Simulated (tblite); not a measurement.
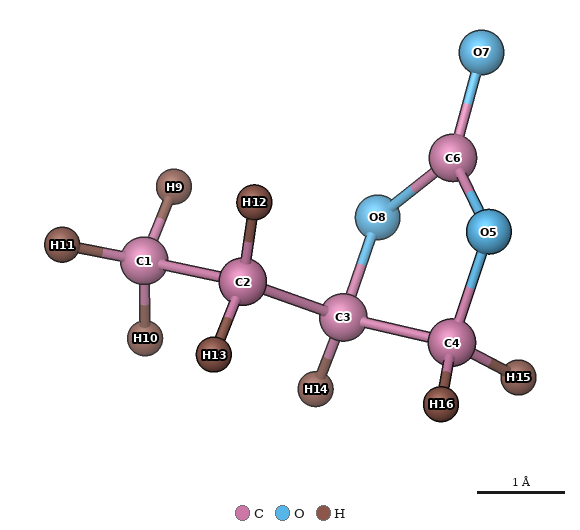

C5H8O3, before the relaxation. The picture is a ball-and-stick view, seen at a tilt.

Theory: GFN2-xTB geometry optimisation, gas phase (tblite 0.8.0).

```xyz
16

C     1.9861    0.5825   -0.0749
C     0.7132    0.0655   -0.7728
C    -0.0767   -0.5544    0.3455
C    -1.3900   -1.1355   -0.1029
O    -2.1642    0.0066   -0.3375
C    -1.7043    0.9647    0.5594
O    -2.2441    2.0850    0.8031
O    -0.5180    0.5131    1.1784
H     1.6388    1.3667    0.6587
H     2.3360   -0.2686    0.5553
H     2.7150    0.9482   -0.7869
H     0.2506    0.9089   -1.2609
H     1.0503   -0.7067   -1.4995
H     0.5636   -1.2690    0.8680
H    -1.8438   -1.6660    0.7946
H    -1.3201   -1.8321   -0.9390
```

Question: Predict the outcome.

Answer: The energy falls by 92.1 kJ/mol in 78 geometry steps. The largest move after the best rigid fit is that of H16, 0.67 Å. Largest moves by element: H 0.67 Å, O 0.51 Å, C 0.29 Å. Some distances before and after: C6–O7 1.267 → 1.185 Å, C6–O8 1.412 → 1.340 Å, O5–C6 1.391 → 1.346 Å, C4–H15 1.137 → 1.094 Å. Among the angles between lasting bonds that change: C1–C2–C3 103.6° → 111.3°, C3–C2–H12 115.7° → 108.6°, C3–O8–C6 104.1° → 111.0°. Among other motions, torsion angles change about C3–C4 by about 45°, C4–O5 by about 30°, C3–O8 by about 30°.

History of the run:

```tsv
step	E − E(0), kJ/mol
0	0.00
1	-30.40
2	-51.83
3	-55.79
4	-60.85
5	-64.29
6	-68.54
7	-70.72
8	-72.99
9	-74.70
10	-76.17
14	-82.24
17	-85.62
21	-87.92
24	-89.31
28	-90.17
31	-90.47
35	-90.83
39	-91.12
42	-91.33
46	-91.56
49	-91.63
53	-91.77
57	-91.94
60	-92.02
64	-92.06
67	-92.07
71	-92.09
74	-92.11
78	-92.13
```

The structure at the end:

```xyz
16

C     2.1275    0.5566   -0.1170
C     0.8828   -0.0932   -0.7085
C    -0.1454   -0.4133    0.3766
C    -1.4385   -1.0566   -0.1717
O    -2.4387   -0.0900    0.0756
C    -1.9259    0.9548    0.7514
O    -2.5517    1.8990    1.0999
O    -0.6175    0.7832    0.9823
H     1.8530    1.4558    0.4275
H     2.6254   -0.1241    0.5697
H     2.8245    0.8228   -0.9069
H     0.4253    0.5820   -1.4348
H     1.1456   -1.0235   -1.2160
H     0.3166   -1.0204    1.1629
H    -1.7044   -1.9830    0.3456
H    -1.3862   -1.2411   -1.2481
```

The end point in the same view:

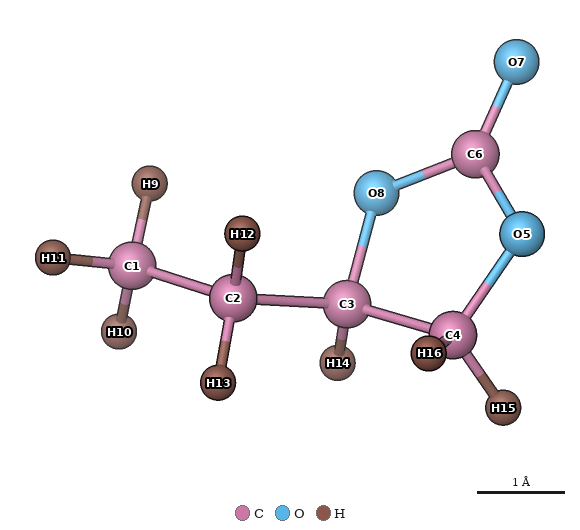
